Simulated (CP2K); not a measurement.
**C3H4F (SMILES C=[C]CF): a chain of runs**

We compute a structure relaxation (GFN1-xTB), then a short trajectory (GFN1-xTB) of C3H4F. 

The results are computed with CP2K 2026.2.

## Step 1: The system as given

C3H4F: 8 atoms, total charge 0, spin state doublet. SMILES: `C=[C]CF`. The coordinates come from a GFN2-xTB relaxation. The run starts from this shape.

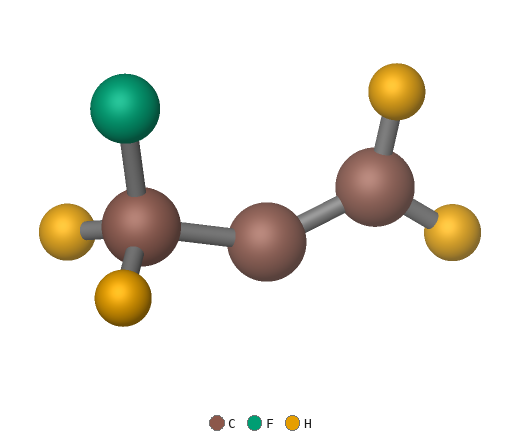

The structure, seen from a chosen angle (carbon brown, fluorine teal, hydrogen amber).

## Step 2: A structure relaxation at GFN1-xTB (run 1)

molecule.xyz

```xyz
8

C     -0.866440     1.161390     0.224150
C     -0.027620     0.398090    -0.390100
C      0.709960    -0.845950    -0.302770
F      0.461970    -1.535070     0.892340
H     -1.212620     2.094330    -0.195830
H     -1.283190     0.930600     1.206420
H      1.791830    -0.669550    -0.325990
H      0.426100    -1.533830    -1.108210
```

run.inp

```
&GLOBAL
  PROJECT run
  RUN_TYPE GEO_OPT
  PRINT_LEVEL LOW
&END GLOBAL

&FORCE_EVAL
  METHOD QS
  &DFT
    MULTIPLICITY 2
    UNRESTRICTED_KOHN_SHAM T
    &QS
      METHOD XTB
      EPS_DEFAULT 1.0E-10
      &XTB
        GFN_TYPE TBLITE
        &TBLITE
          METHOD GFN1
        &END TBLITE
        CHECK_ATOMIC_CHARGES F
      &END XTB
    &END QS
    &POISSON
      PERIODIC NONE
      POISSON_SOLVER ANALYTIC
    &END POISSON
    &SCF
      SCF_GUESS ATOMIC
      EPS_SCF 1.0E-06
      MAX_SCF 150
      ADDED_MOS 4
      &DIAGONALIZATION
        ALGORITHM STANDARD
      &END DIAGONALIZATION
      &MIXING
        METHOD DIRECT_P_MIXING
        ALPHA 0.4
      &END MIXING
    &END SCF
    &PRINT
      &MOMENTS
        PERIODIC F
        REFERENCE COM
        MAX_MOMENT 1
      &END MOMENTS
      &MULLIKEN OFF
      &END MULLIKEN
      &HIRSHFELD OFF
      &END HIRSHFELD
    &END PRINT
  &END DFT
  &SUBSYS
    &CELL
      ABC 13.1 13.6 12.3
      PERIODIC NONE
    &END CELL
    &TOPOLOGY
      COORD_FILE_NAME molecule.xyz
      COORD_FILE_FORMAT XYZ
      &CENTER_COORDINATES
      &END CENTER_COORDINATES
    &END TOPOLOGY
  &END SUBSYS
&END FORCE_EVAL

&MOTION
  &GEO_OPT
    OPTIMIZER BFGS
    MAX_ITER 100
    MAX_FORCE 4.5E-04
    RMS_FORCE 3.0E-04
  &END GEO_OPT
  &PRINT
    &TRAJECTORY
      &EACH
        GEO_OPT 1
      &END EACH
    &END TRAJECTORY
    &FORCES ON
      &EACH
        GEO_OPT 1
      &END EACH
    &END FORCES
    &RESTART OFF
    &END RESTART
    &RESTART_HISTORY OFF
    &END RESTART_HISTORY
  &END PRINT
&END MOTION
```

Launch:

```console
$ OMP_NUM_THREADS=1 cp2k.psmp -i run.inp > run.out 2>&1
```

What it wrote:

```text
CP2K| version string:                                       CP2K version 2026.2
 CP2K| Input file name                                                   run.inp

 GLOBAL| Basis set file name                                           BASIS_SET
 GLOBAL| Potential file name                                           POTENTIAL
 GLOBAL| Coordinate file name                                       molecule.xyz
 GLOBAL| Method name                                                        CP2K
 GLOBAL| Project name                                                        run
 GLOBAL| Run type                                                        GEO_OPT
 GLOBAL| FFT library                                                       FFTW3
 GLOBAL| Diagonalization library                                       ScaLAPACK
 GLOBAL| Global print level                                                  LOW
 GLOBAL| Total number of message passing processes                             1
 GLOBAL| Number of threads for this process                                    1
 GLOBAL| CPU model name                          Intel(R) Xeon(R) Platinum 8488C

 GENERATE|  Preliminary Number of Bonds generated:                             0
 GENERATE|  Achieved consistency in connectivity generation.

                  #####   #####        #     #   #     #       #
                 #     # #     #      #    ##### #     #   # #####  ####
                 #     # #           #       #   ###   #       #   #    #
                 #     #  #####     #        #   #  #  #   #   #   ######
                 #   # #       #   #         #   #   # #   #   #   #
                 #    #  #     #  #          #   #  #  # # #   #    #   #
                  #### #  #####  #           #   ###   ##  #   #     ###

                                   GFN1-xTB
                                 Version 0.0

 TOTAL NUMBERS AND MAXIMUM NUMBERS

  Total number of            - Atomic kinds:                                   3
                             - Atoms:                                          8
                             - Shell sets:                                    16
                             - Shells:                                        16
                             - Primitive Cartesian functions:                 92
                             - Cartesian basis functions:                     24
                             - Spherical basis functions:                     24

  Maximum angular momentum of the orbital basis functions:                     1

 SCF PARAMETERS         Density guess:                                    ATOMIC
                        --------------------------------------------------------
                        max_scf:                                             150
                        max_scf_history:                                       0
                        max_diis:                                              4
                        --------------------------------------------------------
                        eps_scf:                                        1.00E-06
                        eps_scf_history:                                0.00E+00
                        eps_diis:                                       1.00E-01
                        eps_eigval:                                     1.00E-05
                        --------------------------------------------------------
                        level_shift [a.u.]:                             0.000000
                        added MOs                                        12    4
                        --------------------------------------------------------
                        Mixing method:                           DIRECT_P_MIXING
                        --------------------------------------------------------
                        Smear method:                                FERMI_DIRAC
                        Electronic temperature [K]:                        300.0
                        Electronic temperature [a.u.]:                  9.50E-04
                        Accuracy threshold:                             1.00E-06
                        --------------------------------------------------------
                        No outer SCF

 BFGS| Use rational function optimization for step estimation:                NO
 BFGS| Use model Hessian for initial guess:                                  YES
 BFGS| Restart Hessian:                                                       NO
 BFGS| Trust radius:                                                       0.472

 *******************************************************************************
 ***                     STARTING GEOMETRY OPTIMIZATION                      ***
 ***                                   BFGS                                  ***
 *******************************************************************************

 Extrapolation method: initial_guess

 Spin 1

 Number of electrons:                                                         12
 Number of occupied orbitals:                                                 12
 Number of molecular orbitals:                                                24

 Spin 2

 Number of electrons:                                                         11
 Number of occupied orbitals:                                                 11
 Number of molecular orbitals:                                                15

 Number of orbital functions:                                                 24
 Number of independent orbital functions:                                     24

 SCF WAVEFUNCTION OPTIMIZATION

[... 19 lines left out ...]
  Repulsive potential energy:                                   0.15364568746283
[... 7 lines left out ...]
  Total energy:                                               -13.52157747068454
[... 6 lines left out ...]
 TB_DIPOLE| Derivative [a.u.]       0.00000000       0.00000000       0.00000000
[... 51 lines left out ...]
  Electrostatic energy:                                         0.02229551734595
[... 7 lines left out ...]
  Total energy (extrapolated to T->0):                        -13.52184161810969
[... 12 lines left out ...]
 OPT| Total energy [hartree]                                      -13.5218416182
[... 18 lines left out ...]
 OPT| Maximum gradient is converged                                           NO
[... 46 lines left out ...]
  Repulsive potential energy:                                   0.14847959605482
[... 7 lines left out ...]
  Total energy:                                               -13.52194900827658
[... 6 lines left out ...]
 TB_DIPOLE| Derivative [a.u.]       0.00000000       0.00000000       0.00000000
[... 24 lines left out ...]
 OPT| Convergence limit for maximum gradient                        0.0004500000
[... 45 lines left out ...]
  Core Hamiltonian energy:                                    -13.67713389755083
[... 6 lines left out ...]
  Fermi energy:                                                -0.37148126210807
[... 7 lines left out ...]
 TB_DIPOLE| Moment [Debye]          0.16353115       1.04010937      -1.43750690
[... 22 lines left out ...]
 OPT| RMS step size is converged                                              NO
[... 45 lines left out ...]
  *** SCF run converged in     8 steps ***
[... 7 lines left out ...]
  Electronic entropic energy:                                  -0.00000000008634
[... 7 lines left out ...]
 TB_DIPOLE| Moment [a.u.]           0.06608898       0.40238766      -0.56091851
[... 22 lines left out ...]
 OPT| Convergence limit for RMS step size                           0.0015000000
[... 35 lines left out ...]
  Step     Update method      Time    Convergence         Total energy    Change
[... 16 lines left out ...]
  Non-self consistent dispersion energy:                       -0.00173271727541
[... 8 lines left out ...]
 TB_DIPOLE| Ref. Point [Bohr]      12.08761835      11.71346115      11.87003929
[... 20 lines left out ...]
 OPT| Maximum step size is converged                                          NO
[... 11 lines left out ...]
 OPT| RMS gradient is converged                                               NO
[... 42 lines left out ...]
  Self-consistent dispersion energy:                            0.00000000000000
[... 8 lines left out ...]
 TB_DIPOLE| Dipole type                                             non-periodic
[... 20 lines left out ...]
 OPT| Convergence limit for maximum step size                       0.0030000000
[... 11 lines left out ...]
 OPT| Convergence limit for RMS gradient                            0.0003000000
[... 42 lines left out ...]
  Electrostatic energy:                                         0.02150411252473
[... 7 lines left out ...]
  Total energy (extrapolated to T->0):                        -13.52206665297806
[... 12 lines left out ...]
 OPT| Total energy [hartree]                                      -13.5220666530
[... 18 lines left out ...]
 OPT| Maximum gradient is converged                                           NO
[... 43 lines left out ...]
  Repulsive potential energy:                                   0.14868678013252
[... 7 lines left out ...]
  Total energy:                                               -13.52207152170585
[... 6 lines left out ...]
 TB_DIPOLE| Derivative [a.u.]       0.00000000       0.00000000       0.00000000
[... 24 lines left out ...]
 OPT| Convergence limit for maximum gradient                        0.0004500000
[... 42 lines left out ...]
  Core Hamiltonian energy:                                    -13.67721187821917
[... 6 lines left out ...]
  Fermi energy:                                                -0.37301386269185
[... 1 line left out ...]
  Total energy:                                               -13.52207206702900
  Total energy (extrapolated to T->0):                        -13.52207206698624

 TB_DIPOLE| Dipole type                                             non-periodic
 TB_DIPOLE| Ref. Point [Bohr]      12.07811872      11.73529564      11.86244520
 TB_DIPOLE| Moment [a.u.]           0.07735990       0.38196066      -0.55789672
 TB_DIPOLE| Moment [Debye]          0.19662923       0.97084707      -1.41803187
 TB_DIPOLE| Derivative [a.u.]       0.00000000       0.00000000       0.00000000

 ENERGY| Total FORCE_EVAL ( QS ) energy [hartree]            -13.522072067029001

 OPT| **************************************************************************
 OPT| Step number                                                              9
 OPT| Optimization method                                                   BFGS
 OPT| Total energy [hartree]                                      -13.5220720670
 OPT| Effective energy change [hartree]                            -0.0000005453
 OPT| Predicted energy change [hartree]                            -0.0000004915
 OPT| Scaling factor                                                0.0000000000
 OPT| Step size                                                     0.0020900345
 OPT| Trust radius                                                  0.4724315332
 OPT| Decrease in energy                                                     YES
 OPT| Used time [s]                                                        0.025
 OPT|
 OPT| Maximum step size                                             0.0020900345
 OPT| Convergence limit for maximum step size                       0.0030000000
 OPT| Maximum step size is converged                                         YES
 OPT|
 OPT| RMS step size                                                 0.0008225245
 OPT| Convergence limit for RMS step size                           0.0015000000
 OPT| RMS step size is converged                                             YES
 OPT|
 OPT| Maximum gradient                                              0.0000320025
 OPT| Convergence limit for maximum gradient                        0.0004500000
 OPT| Maximum gradient is converged                                          YES
 OPT|
 OPT| RMS gradient                                                  0.0000168768
 OPT| Convergence limit for RMS gradient                            0.0003000000
 OPT| RMS gradient is converged                                              YES
 OPT| **************************************************************************
 OPT| Estimated peak process memory after this step [MiB]                    193

 *******************************************************************************
 ***                    GEOMETRY OPTIMIZATION COMPLETED                      ***
 *******************************************************************************

 write_final_structure: Optimization converged, writing XYZ file gladly:
  run-FINAL-1_9.xyz

 write_final_structure: Optimization converged, writing CIF file gladly:
  run-FINAL-1_9.cif

 write_final_structure: Done!

                    Reevaluating energy at the minimum

 Extrapolation method: ASPC

 Spin 1

 Number of electrons:                                                         12
 Number of occupied orbitals:                                                 12
 Number of molecular orbitals:                                                24

 Spin 2

 Number of electrons:                                                         11
 Number of occupied orbitals:                                                 11
 Number of molecular orbitals:                                                15

 Number of orbital functions:                                                 24
 Number of independent orbital functions:                                     24

 SCF WAVEFUNCTION OPTIMIZATION

  Step     Update method      Time    Convergence         Total energy    Change
  ------------------------------------------------------------------------------
     1 TBLite/Diag 0.40E+00    0.0     0.00024623       -13.5220720670 -1.35E+01
     2 TBLite/Diag 0.40E+00    0.0     0.00000006       -13.5220720670 -2.31E-14

  *** SCF run converged in     2 steps ***

  Core Hamiltonian energy:                                    -13.67721184140213
  Repulsive potential energy:                                   0.14868065507619
  Electrostatic energy:                                         0.02160045265539
  Self-consistent dispersion energy:                            0.00000000000000
  Non-self consistent dispersion energy:                       -0.00173693336700
  Correction for halogen bonding:                               0.00000000000000
  Electronic entropic energy:                                  -0.00000000008552
  Fermi energy:                                                -0.37301381806731

  Total energy:                                               -13.52207206702916
  Total energy (extrapolated to T->0):                        -13.52207206698640

 TB_DIPOLE| Dipole type                                             non-periodic
 TB_DIPOLE| Ref. Point [Bohr]      12.07811872      11.73529564      11.86244520
 TB_DIPOLE| Moment [a.u.]           0.07735970       0.38196074      -0.55789646
 TB_DIPOLE| Moment [Debye]          0.19662873       0.97084728      -1.41803122
 TB_DIPOLE| Derivative [a.u.]       0.00000000       0.00000000       0.00000000

 ENERGY| Total FORCE_EVAL ( QS ) energy [hartree]            -13.522072067029161

 MEMORY| Estimated peak process memory [MiB]                                 193

 -------------------------------------------------------------------------------
 -                                                                             -
 -                                T I M I N G                                  -
 -                                                                             -
 -------------------------------------------------------------------------------
 SUBROUTINE                       CALLS  ASD         SELF TIME        TOTAL TIME
                                MAXIMUM       AVERAGE  MAXIMUM  AVERAGE  MAXIMUM
 CP2K                                 1  1.0    0.003    0.003    0.320    0.320
 cp_geo_opt                           1  2.0    0.000    0.000    0.311    0.311
 geoopt_bfgs                          1  3.0    0.002    0.002    0.311    0.311
 cp_eval_at                          11  4.0    0.001    0.001    0.302    0.302
 qs_forces                           10  5.0    0.001    0.001    0.289    0.289
 qs_energies                         11  5.9    0.001    0.001    0.279    0.279
 scf_env_do_scf                      11  6.9    0.000    0.000    0.205    0.205
 scf_env_do_scf_inner_loop           89  8.0    0.007    0.007    0.204    0.204
 qs_scf_new_mos                      89  9.0    0.001    0.001    0.178    0.178
 cp_dbcsr_plus_fm_fm_t              220 10.8    0.002    0.002    0.115    0.115
 calculate_dm_sparse                200 10.0    0.001    0.001    0.104    0.104
 dbcsr_multiply_generic             300 11.9    0.006    0.006    0.103    0.103
 make_m2s                           600 12.9    0.003    0.003    0.058    0.058
 init_scf_run                        11  6.9    0.000    0.000    0.054    0.054
 scf_env_initial_rho_setup           11  7.9    0.000    0.000    0.051    0.051
 -------------------------------------------------------------------------------

 -------------------------------------------------------------------------------
```

Wall time 1.1 s (1 thread of Intel Xeon Platinum 8488C (Sapphire Rapids), shared host); peak memory 0.19 GiB.

The path in brief:

```tsv
step	energy from the first frame kept (eV)	largest force (eV/Å)
1	0.0000	0.3018
2	-0.0029	0.1797
3	-0.0037	0.0989
4	-0.0044	0.0643
5	-0.0049	0.1097
6	-0.0057	0.1479
7	-0.0061	0.0960
8	-0.0063	0.0268
9	-0.0063	0.0019
10	-0.0063	0.0019
```

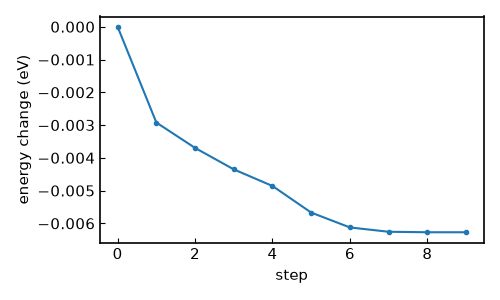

Energy along the run.

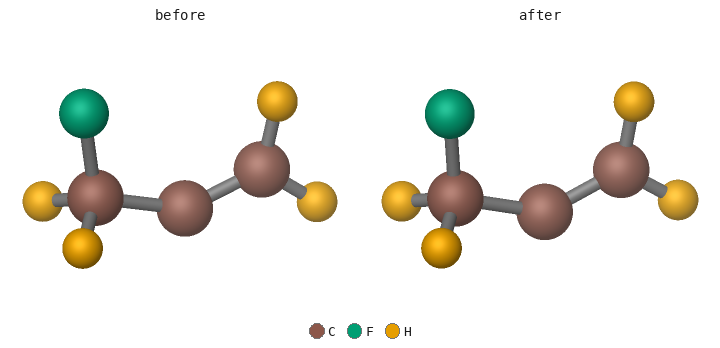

Before and after, at one scale.

After the run. Bond lengths: C1–C2 1.300 Å, C2–C3 1.461 Å, C3–F4 1.384 Å, C1–H5 1.083 Å, C1–H6 1.092 Å, C3–H7 1.096 Å, C3–H8 1.096 Å. Angles: C1–C2–C3 140.3°, C2–C3–F4 110.5°, C2–C1–H5 122.3°, C2–C1–H6 123.5°, C2–C3–H7 111.5°, C2–C3–H8 111.5°, F4–C3–H7 106.8°, F4–C3–H8 106.8°, H5–C1–H6 114.2°, H7–C3–H8 109.6°.

[end of part 1 of 2]
